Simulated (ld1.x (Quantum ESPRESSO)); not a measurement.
# Bi, ultrasoft: a sweep of the scale of all radii

Aim: generate and test one potential in full, then change the scale of all radii and see what happens to hardness, ghosts and transferability.

Program: ld1.x (Quantum ESPRESSO) 7.5. Reference atom: LDA (PZ), scalar-relativistic, spherical and spin-unpolarised. All values are calculated.

1 further run of the same task is left out (it didn't finish).

### 1 Starting point

The settings as typed:

| Property | Result |
| --- | --- |
| element | bismuth (Bi, Z = 83) |
| type | ultrasoft |
| frozen core | [Xe] 4f14 |
| valence charge | 15 |
| reference configuration | 5d10 6s2 6p3 |
| partial waves | 6s (bound): rcut 1.94, rcutus 2.22 bohr; 6s channel at 1.4 Ry: rcut 1.94, rcutus 2.22 bohr; 6p (bound): rcut 2.84, rcutus 3.00 bohr; 6p channel at 0.2 Ry: rcut 2.84, rcutus 3.00 bohr; 5d (bound): rcut 1.62, rcutus 1.90 bohr; 5d channel at -1 Ry: rcut 1.62, rcutus 1.90 bohr; 5f channel at 0.1 Ry: rcut 2.40, rcutus 2.62 bohr; 5f channel at 1.2 Ry: rcut 2.40, rcutus 2.62 bohr |
| local potential | all-electron potential smoothed inside 1.56 bohr (lloc = -2) |
| core correction | a·sin(br)/r model core inside 0.85 bohr |
| augmentation charge | PSQ, inside the norm-conserving radii |

The nodes and maxima of the atom's own shells, from an earlier all-electron run, set the scale for the radii.

All-electron outer shells of the reference configuration (LDA (PZ), scalar-relativistic, ld1.x):

```json
{"shell": "4f", "level (eV)": "-152.95", "outermost node (bohr)": "–", "outermost maximum (bohr)": "0.34"}
{"shell": "5p", "level (eV)": "-95.96", "outermost node (bohr)": "0.48", "outermost maximum (bohr)": "0.86"}
{"shell": "5d", "level (eV)": "-27.18", "outermost node (bohr)": "0.51", "outermost maximum (bohr)": "1.03"}
{"shell": "6s", "level (eV)": "-14.76", "outermost node (bohr)": "0.98", "outermost maximum (bohr)": "1.86"}
{"shell": "6p", "level (eV)": "-4.77", "outermost node (bohr)": "1.14", "outermost maximum (bohr)": "2.44"}
```

### 2 The first potential

Contents of Bi.in:

```
 &input
   title='Bi', zed=83., rel=1, dft='PZ', iswitch=3,
   config='[Xe] 4f14 5d10 5f-2 6s2 6p3',
   nld=4, rlderiv=3.25, eminld=-4.0, emaxld=5.0, deld=0.02
 /
 &inputp
   pseudotype=3, tm=.true., lloc=-2, rcloc=1.56,
   nlcc=.true., rcore=0.85,
   which_augfun='PSQ', rmatch_augfun_nc=.true.,
   file_pseudopw='Bi.UPF', file_wfcaegen='ae.wfc', file_wfcncgen='nc.wfc', file_beta='beta', file_chi='chi', file_wfcusgen='us.wfc'
 /
8
6S  1  0   2.00   0.00  1.94  2.22  0.0
6S  1  0   0.00   1.40  1.94  2.22  0.0
6P  2  1   3.00   0.00  2.84  3.00  0.0
6P  2  1   0.00   0.20  2.84  3.00  0.0
5D  3  2  10.00   0.00  1.62  1.90  0.0
5D  3  2   0.00  -1.00  1.62  1.90  0.0
5F  4  3  -2.00   0.10  2.40  2.62  0.0
5F  4  3  -2.00   1.20  2.40  2.62  0.0
 &test
   configts(1)='5d10 6s2 6p3'
 /
```

On the command line:

```sh
ld1.x < Bi.in > Bi.out
```

The output, Bi.out (without the banner and most projector matrices):

```text
     Program LD1 v.7.5
     --------------------------- All-electron run ----------------------------

     Bi
     scalar relativistic calculation

     atomic number is 83.00
     dft =PZ   lsd =0 sic =0 latt =0  beta=0.20 tr2=1.0E-14
     Exchange-correlation= PZ
                           (   1   1   0   0   0   0   0)
     mesh =1283 r(mesh) = 100.09897 a.u. xmin = -7.00 dx = 0.01250
     1 Ry =  13.60569312 eV, c = 137.03599908

     n l     nl                  e(Ry)          e(Ha)          e(eV)
     1 0     1S 1( 2.00)     -6660.3049     -3330.1524    -90618.0646
     2 0     2S 1( 2.00)     -1196.7640      -598.3820    -16282.8042
     2 1     2P 1( 6.00)     -1023.9131      -511.9565    -13931.0471
     3 0     3S 1( 2.00)      -288.8585      -144.4292     -3930.1197
     3 1     3P 1( 6.00)      -239.4950      -119.7475     -3258.4952
     4 0     4S 1( 2.00)       -66.2436       -33.1218      -901.2901
     4 1     4P 1( 6.00)       -50.0695       -25.0347      -681.2301
     3 2     3D 1(10.00)      -189.8974       -94.9487     -2583.6851
     5 0     5S 1( 2.00)       -11.6146        -5.8073      -158.0248
     5 1     5P 1( 6.00)        -7.0526        -3.5263       -95.9551
     4 2     4D 1(10.00)       -31.5972       -15.7986      -429.9012
     4 3     4F 1(14.00)       -11.2417        -5.6209      -152.9513
     5 2     5D 1(10.00)        -1.9979        -0.9989       -27.1825
     6 0     6S 1( 2.00)        -1.0849        -0.5424       -14.7601
     6 1     6P 1( 3.00)        -0.3509        -0.1755        -4.7745

     final scf error:  4.3E-15 reached in  32 iterations

     Etot =  -43038.636449 Ry,  -21519.318224 Ha, -585570.479956 eV

     Ekin =   48824.772900 Ry,   24412.386450 Ha,  664294.876876 eV
     Encl = -107620.615714 Ry,  -53810.307857 Ha,-1464253.071117 eV
     Eh   =   16523.507501 Ry,    8261.753750 Ha,  224813.772369 eV
     Exc  =    -766.301135 Ry,    -383.150568 Ha,  -10426.058084 eV

     normalization and overlap integrals

     s(1S/1S) =  1.000000  <r> =   0.0158  <r2> =    0.0003  r(max) =   0.0096
     s(2S/2S) =  1.000000  <r> =   0.0665  <r2> =    0.0052  r(max) =   0.0561
     s(2P/2P) =  1.000000  <r> =   0.0606  <r2> =    0.0045  r(max) =   0.0471
     s(3S/3S) =  1.000000  <r> =   0.1717  <r2> =    0.0337  r(max) =   0.1582
     s(3P/3P) =  1.000000  <r> =   0.1738  <r2> =    0.0350  r(max) =   0.1582
     s(4S/4S) =  1.000000  <r> =   0.3773  <r2> =    0.1606  r(max) =   0.3565
     s(4P/4P) =  1.000000  <r> =   0.4029  <r2> =    0.1844  r(max) =   0.3748
     s(3D/3D) =  1.000000  <r> =   0.1575  <r2> =    0.0290  r(max) =   0.1295
     s(5S/5S) =  1.000000  <r> =   0.8299  <r2> =    0.7716  r(max) =   0.7739
     s(5P/5P) =  1.000000  <r> =   0.9475  <r2> =    1.0123  r(max) =   0.8553
     s(4D/4D) =  1.000000  <r> =   0.4227  <r2> =    0.2062  r(max) =   0.3795
     s(4F/4F) =  1.000000  <r> =   0.4411  <r2> =    0.2322  r(max) =   0.3434
     s(5D/5D) =  1.000000  <r> =   1.2360  <r2> =    1.7707  r(max) =   1.0316
     s(6S/6S) =  1.000000  <r> =   2.1663  <r2> =    5.3160  r(max) =   1.8564
     s(6P/6P) =  1.000000  <r> =   3.0419  <r2> =   10.7260  r(max) =   2.4441

     ------------------------ End of All-electron run ------------------------

     --------------------- Generating US pseudopotential ---------------------

      Generating local potential from pseudized AE potential:
      Matching radius rcloc =   1.5600
      Enforcing V''(0)=0 (lloc=-2)

      Local pseudo, rcloc= 1.578 Estimated cut-off energy=    13.00 Ry

      Computing core charge for nlcc:

       r > 0.86 : true rho core
       r < 0.86 : rho core = a sin(br)/r    a=  31.67  b=   2.87

      Integrated core pseudo-charge :  14.91
      Wfc-us  6S rcutus= 2.239  Estimated cut-off energy=     9.55 Ry
      Wfc-us  6S rcutus= 2.239  Estimated cut-off energy=    15.93 Ry
      Wfc-us  6P rcutus= 3.023  Estimated cut-off energy=     8.53 Ry
      Wfc-us  6P rcutus= 3.023  Estimated cut-off energy=    10.21 Ry
      Wfc-us  5D rcutus= 1.880  Estimated cut-off energy=    34.10 Ry
      Wfc-us  5D rcutus= 1.880  Estimated cut-off energy=    48.87 Ry
      Wfc-us  5F rcutus= 2.602  Estimated cut-off energy=    20.95 Ry
      Wfc-us  5F rcutus= 2.602  Estimated cut-off energy=    22.42 Ry

     Q pseudized with Bessel functions
     Expected ecutrho=     185.6753 due to l1=  2   l2=  2

     ------------------- End of pseudopotential generation -------------------

     [... the all-electron block is printed once more ...]


     Computing logarithmic derivative in   3.23791
     Computing logarithmic derivative in   3.23791
     Computing the partial wave expansion
     R is outside the sphere for l=    0 j= 0.00
     R is outside the sphere for l=    0 j= 0.00
     R is outside the sphere for l=    1 j= 0.00
     R is outside the sphere for l=    1 j= 0.00
     R is outside the sphere for l=    2 j= 0.00
     R is outside the sphere for l=    2 j= 0.00
     R is outside the sphere for l=    3 j= 0.00
     R is outside the sphere for l=    3 j= 0.00

     ---------------------- Testing the pseudopotential ----------------------

     Bi
     scalar relativistic calculation

     atomic number is 83.00   valence charge is 15.00
     dft =PZ   lsd =0 sic =0 latt =0  beta=0.20 tr2=1.0E-14
     mesh =1283 r(mesh) = 100.09897 xmin = -7.00 dx = 0.01250

     n l     nl             e AE (Ry)        e PS (Ry)    De AE-PS (Ry)
     3 2     5D   1(10.00)       -1.99788       -1.99788        0.00000
     1 0     6S   1( 2.00)       -1.08485       -1.08485        0.00000
     2 1     6P   1( 3.00)       -0.35092       -0.35092        0.00000

     eps = 8.7E-18  iter =  6

     Etot =  -43038.636449 Ry,  -21519.318224 Ha, -585570.479956 eV
     Etotps =  -175.078834 Ry,     -87.539417 Ha,   -2382.068893 eV

     Ekin =      44.592801 Ry,      22.296401 Ha,     606.715971 eV
     Encl =    -300.347746 Ry,    -150.173873 Ha,   -4086.439260 eV
     Ehrt =     123.046875 Ry,      61.523437 Ha,    1674.138019 eV
     Ecxc =     -54.381948 Ry,     -27.190974 Ha,    -739.904102 eV
     (Ecc =     -31.681834 Ry,     -15.840917 Ha,    -431.053308 eV)
     Epseu=      12.011184 Ry,       6.005592 Ha,     163.420478 eV

     ---------------------- End of pseudopotential test ----------------------
```

It took 1.5 s on 1 thread, shared host. This counts the later configuration tests of the new file too.

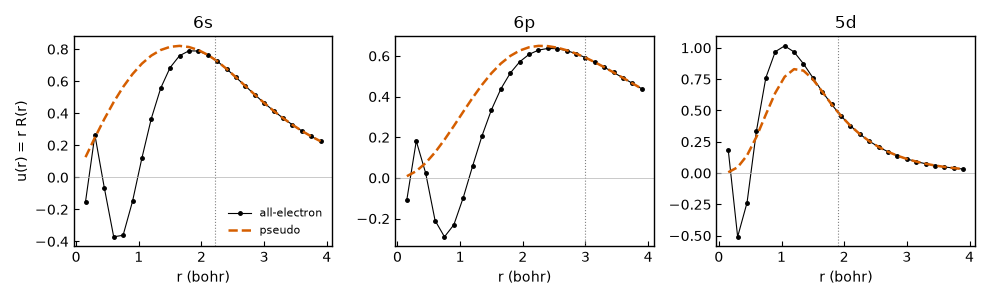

All-electron and pseudo partial waves (6s, 6p, 5d), with the matching radii dotted. The curves join 26 sampled radii, too few to resolve the innermost nodes.

### 3 Transferability test

Contents of Bi.test.in:

```
 &input
   title='Bi', zed=83., rel=1, dft='PZ', iswitch=2,
   config='[Xe] 4f14 5d10 5f-2 6s2 6p3'
 /
 &test
   file_pseudo='Bi.UPF', nconf=10,
   configts(1)='5d10 6s2 6p3',
   configts(2)='5d10 6s2 6p2',
   configts(3)='5d10 6s2 6p1',
   configts(4)='5d10 6s2 6p0',
   configts(5)='5d10 6s2 6p2.5',
   configts(6)='5d9 6s2 6p3',
   configts(7)='5d9 6s2 6p4',
   configts(8)='5d10 6s1 6p3',
   configts(9)='5d10 6s2 6p3', lsdts(9)=1,
   configts(10)='5d10 6s2 6p2', lsdts(10)=1
 /
```

On the command line:

```sh
ld1.x < Bi.test.in > Bi.test.out
```

Bi.test.out, the pseudopotential blocks (excerpt; [...] marks lines left out):

```text
     ---------------------- Testing the pseudopotential ----------------------

     Bi
     scalar relativistic calculation

     atomic number is 83.00   valence charge is 15.00
     dft =PZ   lsd =0 sic =0 latt =0  beta=0.20 tr2=1.0E-14
     mesh =1283 r(mesh) = 100.09897 xmin = -7.00 dx = 0.01250

     n l     nl             e AE (Ry)        e PS (Ry)    De AE-PS (Ry)
     3 2     5D   1(10.00)       -1.99788       -1.99788        0.00000
     1 0     6S   1( 2.00)       -1.08485       -1.08485        0.00000
     2 1     6P   1( 3.00)       -0.35092       -0.35092        0.00000

     eps = 7.1E-18  iter =  6

     Etot =  -43038.636448 Ry,  -21519.318224 Ha, -585570.479947 eV
     Etotps =  -175.078834 Ry,     -87.539417 Ha,   -2382.068893 eV

     Ekin =      44.592801 Ry,      22.296401 Ha,     606.715971 eV
     Encl =    -300.347746 Ry,    -150.173873 Ha,   -4086.439260 eV
     Ehrt =     123.046875 Ry,      61.523437 Ha,    1674.138019 eV
     Ecxc =     -54.381948 Ry,     -27.190974 Ha,    -739.904102 eV
     (Ecc =     -31.681834 Ry,     -15.840917 Ha,    -431.053308 eV)
     Epseu=      12.011184 Ry,       6.005592 Ha,     163.420478 eV

     ---------------------- End of pseudopotential test ----------------------

     ---------------------- Testing the pseudopotential ----------------------

     Bi
     [...]
     n l     nl             e AE (Ry)        e PS (Ry)    De AE-PS (Ry)
     3 2     5D   1(10.00)       -2.59716       -2.59970        0.00254
     1 0     6S   1( 2.00)       -1.65030       -1.65139        0.00109
     2 1     6P   1( 2.00)       -0.86131       -0.86197        0.00067

     eps = 3.2E-16  iter = 12

     Etot =  -43038.037148 Ry,  -21519.018574 Ha, -585562.326052 eV
     Etotps =  -174.478995 Ry,     -87.239498 Ha,   -2373.907667 eV
     dEtot_ae =       0.599300 Ry
     dEtot_ps =       0.599839 Ry,   Delta E=      -0.000539 Ry

     [...]
     ---------------------- End of pseudopotential test ----------------------

     ---------------------- Testing the pseudopotential ----------------------

     Bi
     [...]
     n l     nl             e AE (Ry)        e PS (Ry)    De AE-PS (Ry)
     3 2     5D   1(10.00)       -3.28649       -3.29046        0.00398
     1 0     6S   1( 2.00)       -2.28735       -2.29026        0.00291
     2 1     6P   1( 1.00)       -1.43682       -1.43908        0.00226

     eps = 7.6E-15  iter = 10

     Etot =  -43036.893107 Ry,  -21518.446553 Ha, -585546.760575 eV
     Etotps =  -173.333027 Ry,     -86.666514 Ha,   -2358.315979 eV
     dEtot_ae =       1.743342 Ry
     dEtot_ps =       1.745807 Ry,   Delta E=      -0.002465 Ry

     [...]
     ---------------------- End of pseudopotential test ----------------------
```

7 tests gave no usable energy difference (5d10 6s2 6p0; 5d10 6s2 6p2.5; 5d9 6s2 6p3; 5d9 6s2 6p4; others); the test run stopped with "negative rho".

Excitation and ionisation energies from 5d10 6s2 6p3, with the error of the potential.

```tsv
valence configuration	charge	ΔE all-electron (eV)	error AE − PS (meV)
5d10 6s2 6p2	+1	8.154	-7.3
5d10 6s2 6p1	+2	23.719	-34
```

[end of part 1 of 2]
